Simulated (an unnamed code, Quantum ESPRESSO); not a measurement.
## LiCa (Pm-3m): faulty phonon inputs

Wanted: the program's answer to mistakes in the inputs for LiCa (Pm-3m).

Program: Quantum ESPRESSO 7.5. Level of theory: DFT PBE, scalar-relativistic, plane waves, PseudoDojo norm-conserving pseudopotentials. Results are calculated unless marked as measured.

The structure was built from a prototype and need not be the compound's stable phase.

## 1. Starting point

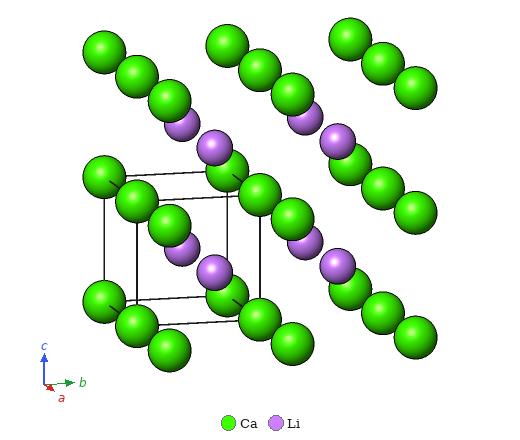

Start, viewed slightly off an axis; calcium green, lithium purple. 2×2×2 cells are drawn. Some periodic images of atoms are drawn too.

## 2. Self-consistent run for the response

Perturbation theory inherits every error of the wavefunctions, so the threshold is set near the limit of the arithmetic. Occupations are smeared.

Contents of scf.in:

```
&CONTROL
  calculation = 'scf'
  prefix      = 'x'
  outdir      = './tmp'
  pseudo_dir  = './pseudo'
  tprnfor     = .true.
  tstress     = .true.
/
&SYSTEM
  ibrav       = 0
  nat         = 2
  ntyp        = 2
  ecutwfc     = 74.0
  occupations = 'smearing'
  smearing    = 'mv'
  degauss     = 0.02
/
&ELECTRONS
  conv_thr         = 1.0d-12
  mixing_beta      = 0.7
  electron_maxstep = 100
/
ATOMIC_SPECIES
 Ca     40.0780  Ca.upf
 Li      6.9400  Li.upf
CELL_PARAMETERS angstrom
     3.974837621    0.000000000    0.000000000
     0.000000000    3.974837621    0.000000000
     0.000000000    0.000000000    3.974837621
ATOMIC_POSITIONS crystal
 Ca     0.000000000   0.000000000   0.000000000
 Li     0.500000000   0.500000000   0.500000000
K_POINTS automatic
 8 8 8 0 0 0
```

On the command line:

```bash
OMP_NUM_THREADS=1 mpirun -n 4 pw.x -nk 4 -in scf.in > scf.out
```

What it wrote:

```text
[banners, grids, parts of the stress and lines that vanish by symmetry left out]
Program PWSCF v.7.5
     Message from routine setup:
     using ibrav=0 with symmetry is DISCOURAGED, use correct ibrav instead
[...]
kinetic-energy cutoff     =      74.0000  Ry
     charge density cutoff     =     296.0000  Ry
     scf convergence threshold =      1.0E-12
[...]
Exchange-correlation= PBE
                           (   1   4   3   4   0   0   0)
[...]
48 Sym. Ops., with inversion, found
[...]
number of k points=    35  Marzari-Vanderbilt smearing, width (Ry)=  0.0200
[...]
c_bands:  1 eigenvalues not converged
[...]
End of self-consistent calculation
[...]
the Fermi energy is     3.6356 ev
!    total energy              =     -91.83195620 Ry
[...]
convergence has been achieved in   8 iterations
[...]
atom    1 type  1   force =     0.00000000    0.00000000    0.00000000
     atom    2 type  2   force =     0.00000000    0.00000000    0.00000000
     Total force =     0.000000     Total SCF correction =     0.000000
[...]
total   stress  (Ry/bohr**3)                   (kbar)     P=       -0.05
[...]
XML data file, charge density, pseudopotentials, collected wavefunctions

   JOB DONE.
```

Wall time 17 s (4 MPI ranks of Arm Neoverse N1, shared host).

Read from the output:

```
volume per atom   : 31.40 Å³
pressure          : -0.005 GPa
gap on the k-mesh : 0 eV
```

The cell stands at -0.005 GPa, close enough for phonons.

## 3. Phonons on a q mesh

Linear response treats each wavevector in the unit cell, with no supercell; the 2×2×2 mesh fixes the range of the force constants to be had.

Contents of ph.in:

```
phonons
&INPUTPH
  prefix       = 'x'
  outdir       = './tmp'
  fildyn       = 'x.dyn'
  tr2_ph       = 1.0d-18
  alpha_mix(1) = 0.4
  nmix_ph      = 8
  ldisp        = .true.
  nq1          = 2
  nq2          = 2
  nq3          = 2
/
```

On the command line:

```bash
OMP_NUM_THREADS=1 mpirun -n 4 ph.x -nk 4 -in ph.in > ph.out
```

What it wrote:

```text
[banners, grids, parts of the stress and lines that vanish by symmetry left out]
[banner, memory and clock lines left out]
Program PHONON v.7.5

     ./tmp/x.save/

     IMPORTANT: XC functional enforced from input :
     Exchange-correlation= PBE
                           (   1   4   3   4   0   0   0)
     Any further DFT definition will be discarded
     Please, verify this is what you really want

     G-vector sticks info

     Reading collected, re-writing distributed wavefunctions in ./tmp/

     Dynamical matrices for ( 2, 2, 2)  uniform grid of q-points
     (   4 q-points):
       N         xq(1)         xq(2)         xq(3)
       1   0.000000000   0.000000000   0.000000000
       2   0.000000000   0.000000000  -0.500000000
       3   0.000000000  -0.500000000  -0.500000000
       4  -0.500000000  -0.500000000  -0.500000000

     Number and degeneracy of irreps per q-point
       N         xq(1)         xq(2)         xq(3)   N irreps
       1   0.000000000   0.000000000   0.000000000       2
        3   3
       2   0.000000000   0.000000000  -0.500000000       4
        1   2   1   2
       3   0.000000000  -0.500000000  -0.500000000       4
        1   1   2   2
       4  -0.500000000  -0.500000000  -0.500000000       2
        3   3

     Calculation of q =    0.0000000   0.0000000   0.0000000

     phonons

     bravais-lattice index     =            0
     lattice parameter (alat)  =       7.5114  a.u.
     unit-cell volume          =     423.7940 (a.u.)^3
     number of atoms/cell      =            2
     number of atomic types    =            2
     kinetic-energy cut-off    =      74.0000  Ry
     charge density cut-off    =     296.0000  Ry
     convergence threshold     =      1.0E-18
     beta                      =       0.4000
     number of iterations used =            8
     Exchange-correlation= PBE
                           (   1   4   3   4   0   0   0)

     celldm(1)=    7.51135  celldm(2)=    0.00000  celldm(3)=    0.00000
     celldm(4)=    0.00000  celldm(5)=    0.00000  celldm(6)=    0.00000

     crystal axes: (cart. coord. in units of alat)
               a(1) = (  1.0000  0.0000  0.0000 )
               a(2) = (  0.0000  1.0000  0.0000 )
               a(3) = (  0.0000  0.0000  1.0000 )

     reciprocal axes: (cart. coord. in units 2 pi/alat)
               b(1) = (  1.0000  0.0000  0.0000 )
               b(2) = (  0.0000  1.0000  0.0000 )
               b(3) = (  0.0000  0.0000  1.0000 )

     Atoms inside the unit cell:

     Cartesian axes

     site n.  atom      mass           positions (alat units)
        1  Ca     40.0780   tau(    1) = (    0.00000    0.00000    0.00000  )
        2  Li      6.9400   tau(    2) = (    0.50000    0.50000    0.50000  )

     Computing dynamical matrix for
                    q = (   0.0000000   0.0000000   0.0000000 )

     49 Sym.Ops. (with q -> -q+G )

     G cutoff =  423.0274  (  36377 G-vectors)     FFT grid: ( 45, 45, 45)

     number of k points=    35  Marzari-Vanderbilt smearing, width (Ry)=  0.0200

     PseudoPot. # 1 for Ca read from file:
     ./pseudo/Ca.upf
     Pseudo is Norm-conserving + core correction, Zval = 10.0
     Using radial grid of 1766 points,  6 beta functions with:
                l(1) =   0
                l(2) =   0
                l(3) =   1
                l(4) =   1
                l(5) =   2
                l(6) =   2

     PseudoPot. # 2 for Li read from file:
     ./pseudo/Li.upf
     Pseudo is Norm-conserving, Zval =  3.0
     Using radial grid of 1944 points,  4 beta functions with:
                l(1) =   0
                l(2) =   0
                l(3) =   1
                l(4) =   1

     Mode symmetry, O_h (m-3m)  point group:

     Atomic displacements:
     There are    2 irreducible representations

     Representation     1      3 modes -  To be done

     Representation     2      3 modes -  To be done

     Alpha used in Ewald sum =   2.8000

     Representation #   1 modes #   1   2   3

     Self-consistent Calculation
      iter #   1   av.it.:   4.1
      thresh= 1.000E-02 alpha_mix =  0.400 |ddv_scf|^2 =  5.453E-08
      iter #   2   av.it.:  10.3
      thresh= 2.335E-05 alpha_mix =  0.400 |ddv_scf|^2 =  1.041E-08
      iter #   3   av.it.:  10.6
      thresh= 1.020E-05 alpha_mix =  0.400 |ddv_scf|^2 =  8.192E-10
      iter #   4   av.it.:  11.1
      thresh= 2.862E-06 alpha_mix =  0.400 |ddv_scf|^2 =  3.846E-11
      iter #   5   av.it.:  11.5
      thresh= 6.201E-07 alpha_mix =  0.400 |ddv_scf|^2 =  6.928E-13
      iter #   6   av.it.:  11.8
      thresh= 8.324E-08 alpha_mix =  0.400 |ddv_scf|^2 =  4.905E-14
      iter #   7   av.it.:  12.0
      thresh= 2.215E-08 alpha_mix =  0.400 |ddv_scf|^2 =  8.750E-16
      iter #   8   av.it.:  11.9
      thresh= 2.958E-09 alpha_mix =  0.400 |ddv_scf|^2 =  1.398E-18
      iter #   9   av.it.:  11.2
      thresh= 1.182E-10 alpha_mix =  0.400 |ddv_scf|^2 =  3.300E-19

     End of self-consistent calculation

     Convergence has been achieved

     Representation #   2 modes #   4   5   6

     Self-consistent Calculation
      iter #   1   av.it.:   6.3
      thresh= 1.000E-02 alpha_mix =  0.400 |ddv_scf|^2 =  7.995E-07
      iter #   2   av.it.:  10.7
      thresh= 8.941E-05 alpha_mix =  0.400 |ddv_scf|^2 =  2.593E-08
      iter #   3   av.it.:  10.8
      thresh= 1.610E-05 alpha_mix =  0.400 |ddv_scf|^2 =  1.353E-09
      iter #   4   av.it.:  12.0
      thresh= 3.678E-06 alpha_mix =  0.400 |ddv_scf|^2 =  1.033E-11
      iter #   5   av.it.:  11.9
      thresh= 3.214E-07 alpha_mix =  0.400 |ddv_scf|^2 =  1.377E-12
[...]
End of self-consistent calculation

     Convergence has been achieved

     Number of q in the star =    1
     List of q in the star:
          1   0.000000000   0.000000000   0.000000000

     Diagonalizing the dynamical matrix

     q = (    0.000000000   0.000000000   0.000000000 )

 **************************************************************************
     freq (    1) =      -0.068130 [THz] =      -2.272588 [cm-1]
     freq (    2) =      -0.068130 [THz] =      -2.272588 [cm-1]
     freq (    3) =      -0.068130 [THz] =      -2.272588 [cm-1]
     freq (    4) =       7.743654 [THz] =     258.300483 [cm-1]
     freq (    5) =       7.743654 [THz] =     258.300483 [cm-1]
     freq (    6) =       7.743654 [THz] =     258.300483 [cm-1]
 **************************************************************************

     Mode symmetry, O_h (m-3m)  point group:

     freq (   1-   3) =         -2.3  [cm-1]   --> T_1u G_15  G_4- I
     freq (   4-   6) =        258.3  [cm-1]   --> T_1u G_15  G_4- I

     Calculation of q =    0.0000000   0.0000000  -0.5000000
     [... set-up and bands at k+q left out ...]

     Mode symmetry, D_4h(4/mmm) point group:

     Atomic displacements:
     There are    4 irreducible representations

     Representation     1      1 modes -  To be done

     Representation     2      2 modes -  To be done

     Representation     3      1 modes -  To be done

     Representation     4      2 modes -  To be done

     Message from routine init_vloc:
     Interpolation table for Vloc re-allocated

     Alpha used in Ewald sum =   2.8000

     Representation #   1 mode #   1

     Self-consistent Calculation

[...]
End of self-consistent calculation

     Convergence has been achieved

     Representation #   2 modes #   2   3

     Self-consistent Calculation

[...]
End of self-consistent calculation

     Convergence has been achieved

     Representation #   3 mode #   4

     Self-consistent Calculation

[...]
End of self-consistent calculation

     Convergence has been achieved

     Representation #   4 modes #   5   6

     Self-consistent Calculation

[...]
End of self-consistent calculation

     Convergence has been achieved

     Number of q in the star =    3
     List of q in the star:
          1   0.000000000   0.000000000  -0.500000000
          2   0.000000000  -0.500000000   0.000000000
          3  -0.500000000   0.000000000   0.000000000

     Diagonalizing the dynamical matrix

     q = (    0.000000000   0.000000000  -0.500000000 )

 **************************************************************************
     freq (    1) =       2.765493 [THz] =      92.246928 [cm-1]
     freq (    2) =       2.765493 [THz] =      92.246928 [cm-1]
     freq (    3) =       3.617647 [THz] =     120.671730 [cm-1]
     freq (    4) =       6.016120 [THz] =     200.676174 [cm-1]
     freq (    5) =       7.359393 [THz] =     245.482918 [cm-1]
     freq (    6) =       7.359393 [THz] =     245.482918 [cm-1]
 **************************************************************************

     Mode symmetry, D_4h(4/mmm) point group:

     freq (   1-   2) =         92.2  [cm-1]   --> E_u  X_5' M_5'
     freq (   3-   3) =        120.7  [cm-1]   --> A_2u X_4' M_4'
     freq (   4-   4) =        200.7  [cm-1]   --> A_1g X_1  M_1
     freq (   5-   6) =        245.5  [cm-1]   --> E_g  X_5  M_5

     Calculation of q =    0.0000000  -0.5000000  -0.5000000
     [... set-up and bands at k+q left out ...]

     Mode symmetry, D_4h(4/mmm) point group:

     Atomic displacements:
     There are    4 irreducible representations

     Representation     1      1 modes -  To be done

     Representation     2      1 modes -  To be done

     Representation     3      2 modes -  To be done

     Representation     4      2 modes -  To be done

     Alpha used in Ewald sum =   2.8000

     Representation #   1 mode #   1

     Self-consistent Calculation

[...]
End of self-consistent calculation

     Convergence has been achieved

     Representation #   2 mode #   2

     Self-consistent Calculation

[...]
End of self-consistent calculation

     Convergence has been achieved

     Representation #   3 modes #   3   4

     Self-consistent Calculation

[...]
End of self-consistent calculation

     Convergence has been achieved

     Representation #   4 modes #   5   6

     Self-consistent Calculation

[...]
End of self-consistent calculation

     Convergence has been achieved

     Number of q in the star =    3
     List of q in the star:
          1   0.000000000  -0.500000000  -0.500000000
          2  -0.500000000  -0.500000000   0.000000000
          3  -0.500000000   0.000000000  -0.500000000

     Diagonalizing the dynamical matrix

     q = (    0.000000000  -0.500000000  -0.500000000 )

 **************************************************************************
     freq (    1) =       2.416710 [THz] =      80.612763 [cm-1]
     freq (    2) =       2.599415 [THz] =      86.707147 [cm-1]
     freq (    3) =       2.599415 [THz] =      86.707147 [cm-1]
     freq (    4) =       6.761133 [THz] =     225.527126 [cm-1]
     freq (    5) =       6.761133 [THz] =     225.527126 [cm-1]
     freq (    6) =       7.748958 [THz] =     258.477407 [cm-1]
 **************************************************************************

     Mode symmetry, D_4h(4/mmm) point group:

     freq (   1-   1) =         80.6  [cm-1]   --> A_2u X_4' M_4'
     freq (   2-   3) =         86.7  [cm-1]   --> E_u  X_5' M_5'
     freq (   4-   5) =        225.5  [cm-1]   --> E_u  X_5' M_5'
     freq (   6-   6) =        258.5  [cm-1]   --> B_1u X_2' M_2'

     Calculation of q =   -0.5000000  -0.5000000  -0.5000000
     [... set-up and bands at k+q left out ...]

     Mode symmetry, O_h (m-3m)  point group:

     Atomic displacements:
     There are    2 irreducible representations

     Representation     1      3 modes -  To be done

     Representation     2      3 modes -  To be done

     Alpha used in Ewald sum =   2.8000

     Representation #   1 modes #   1   2   3

     Self-consistent Calculation

[...]
End of self-consistent calculation

     Convergence has been achieved

     Representation #   2 modes #   4   5   6

     Self-consistent Calculation

[...]
iter #   3   av.it.:  10.8
      thresh= 8.582E-06 alpha_mix =  0.400 |ddv_scf|^2 =  2.103E-09

      iter #   4   av.it.:  11.4
      thresh= 4.585E-06 alpha_mix =  0.400 |ddv_scf|^2 =  2.600E-11

      iter #   5   av.it.:  11.6
      thresh= 5.099E-07 alpha_mix =  0.400 |ddv_scf|^2 =  3.549E-13

      iter #   6   av.it.:  10.2
      thresh= 5.957E-08 alpha_mix =  0.400 |ddv_scf|^2 =  5.685E-14

      iter #   7   av.it.:  11.1
      thresh= 2.384E-08 alpha_mix =  0.400 |ddv_scf|^2 =  1.730E-16

      iter #   8   av.it.:  11.9
      thresh= 1.315E-09 alpha_mix =  0.400 |ddv_scf|^2 =  1.976E-18

      iter #   9   av.it.:  11.6
      thresh= 1.406E-10 alpha_mix =  0.400 |ddv_scf|^2 =  1.110E-19

     End of self-consistent calculation

     Convergence has been achieved

     Number of q in the star =    1
     List of q in the star:
          1  -0.500000000  -0.500000000  -0.500000000

     Diagonalizing the dynamical matrix

     q = (   -0.500000000  -0.500000000  -0.500000000 )

 **************************************************************************
     freq (    1) =       4.530033 [THz] =     151.105645 [cm-1]
     freq (    2) =       4.530033 [THz] =     151.105645 [cm-1]
     freq (    3) =       4.530033 [THz] =     151.105645 [cm-1]
     freq (    4) =       6.148404 [THz] =     205.088668 [cm-1]
     freq (    5) =       6.148404 [THz] =     205.088668 [cm-1]
     freq (    6) =       6.148404 [THz] =     205.088668 [cm-1]
 **************************************************************************

     Mode symmetry, O_h (m-3m)  point group:

     freq (   1-   3) =        151.1  [cm-1]   --> T_1u G_15  G_4-
     freq (   4-   6) =        205.1  [cm-1]   --> T_2g G_25' G_5+


[key lines of the parts left out:]
the Fermi energy is     3.6356 ev
```

Elapsed: 22 min, on 4 MPI ranks; 87 min of CPU time.

Read from the output:

- largest acoustic frequency at the zone centre before the sum rule: -2.27 cm⁻¹
- highest optical zone-centre mode (no LO-TO term): 258.3 cm⁻¹
- lowest optical zone-centre mode: 258.3 cm⁻¹
- lowest mode on the q mesh (acoustic ones at the zone centre apart): 80.61 cm⁻¹

Frequencies (cm⁻¹) at each irreducible wavevector; negative means imaginary. Frequencies by wavevector:

```tsv
q (fractions)	star	mode 1	mode 2	mode 3	mode 4	mode 5	mode 6
0 0 0	1	-2.27	-2.27	-2.27	258.3	258.3	258.3
0 0 -0.5	3	92.25	92.25	120.7	200.7	245.5	245.5
0 -0.5 -0.5	3	80.61	86.71	86.71	225.5	225.5	258.5
-0.5 -0.5 -0.5	1	151.1	151.1	151.1	205.1	205.1	205.1
```

The acoustic modes at Γ come out as far as 2.3 cm⁻¹ from zero, where they should vanish, a small numerical error.

## 4. Linear response at Γ: a misspelt key

It starts from a fresh copy of the ground state of step 2.

Contents of ph.in:

```
phonons
&INPUTPH
  prefix       = 'x'
  outdir       = './tmp'
  fildyn       = 'b.dyn'
  tr2_ph       = 1.0d-18
  alpha_mix(1) = 0.4
  nmix_ph      = 8
  tr2ph        = 1.0d-14
/
0.000000000000 0.000000000000 0.000000000000
```

What it wrote:

```text
[banner, memory and clock lines left out]
Program PHONON v.7.5

 %%%%%%%%%%%%%%%%%%%%%%%%%%%%%%%%%%%%%%%%%%%%%%%%%%%%%%%%%%%%%%%%%%%%%%%%%%%%%%
     Error in routine  read_namelists (1):
      bad line in namelist &inputph: "  tr2ph        = 1.0d-14" (error could be in the previous line)
 %%%%%%%%%%%%%%%%%%%%%%%%%%%%%%%%%%%%%%%%%%%%%%%%%%%%%%%%%%%%%%%%%%%%%%%%%%%%%%

     stopping ...
```

Run time: 0.53 s. Hardware: 4 MPI ranks.

The program refused the input: “Error in routine read_namelists (1): bad line in namelist &inputph: " tr2ph = 1.0d-14" (error could be in the previous line)”.

The fault: a misspelt key.

The parser knows a fixed set of names; the spelling has to be mended.

## 5. Linear response at Γ: a field response of a metal

A fault is put into the input on purpose.

It starts from a fresh copy of the ground state of step 2.

Edit ph.in of step 4 so:

```diff
@@ -6,5 +6,5 @@
   tr2_ph       = 1.0d-18
+  epsil        = .true.
   alpha_mix(1) = 0.4
   nmix_ph      = 8
-  tr2ph        = 1.0d-14
 /
```

What it wrote:

```text
[banner, memory and clock lines left out]
Program PHONON v.7.5

     ./tmp/x.save/

     IMPORTANT: XC functional enforced from input :
     Exchange-correlation= PBE
                           (   1   4   3   4   0   0   0)
     Any further DFT definition will be discarded
     Please, verify this is what you really want

     G-vector sticks info

     Reading collected, re-writing distributed wavefunctions in ./tmp/

 %%%%%%%%%%%%%%%%%%%%%%%%%%%%%%%%%%%%%%%%%%%%%%%%%%%%%%%%%%%%%%%%%%%%%%%%%%%%%%
     Error in routine phq_readin (1):
     no elec. field with metals
 %%%%%%%%%%%%%%%%%%%%%%%%%%%%%%%%%%%%%%%%%%%%%%%%%%%%%%%%%%%%%%%%%%%%%%%%%%%%%%

     stopping ...
```

The job ended after 0.96 s (4 MPI ranks).

The program refused the input: “Error in routine phq_readin (1): no elec. field with metals”.

The fault: a field response of a metal.

A metal screens a static field, so ε∞ and Born charges aren't defined; the key has to go.

## 6. Summary of results

| Item | Value |
| --- | --- |
| A misspelt key (ph.x) | refused: Error in routine read_namelists (1): bad line in namelist &inputph: " tr2ph = 1.0d-14" (error could be in the previous line) |
| A field response of a metal (ph.x) | refused: Error in routine phq_readin (1): no elec. field with metals |

What this shows: An error message ends the chain for a misspelt key and a field response of a metal.

[Host names and launcher messages were left out of these logs when they were recorded.]

[Logs are printed without paths, hosts, clocks, repeated set-up lines and the standing remarks that a program may print on its own settings, such as how far it seeks lower states.]

[Hosts, paths, dates, database ids (printed as entryN), source tags and the programs' standing remarks are cut or masked in the printed files.]
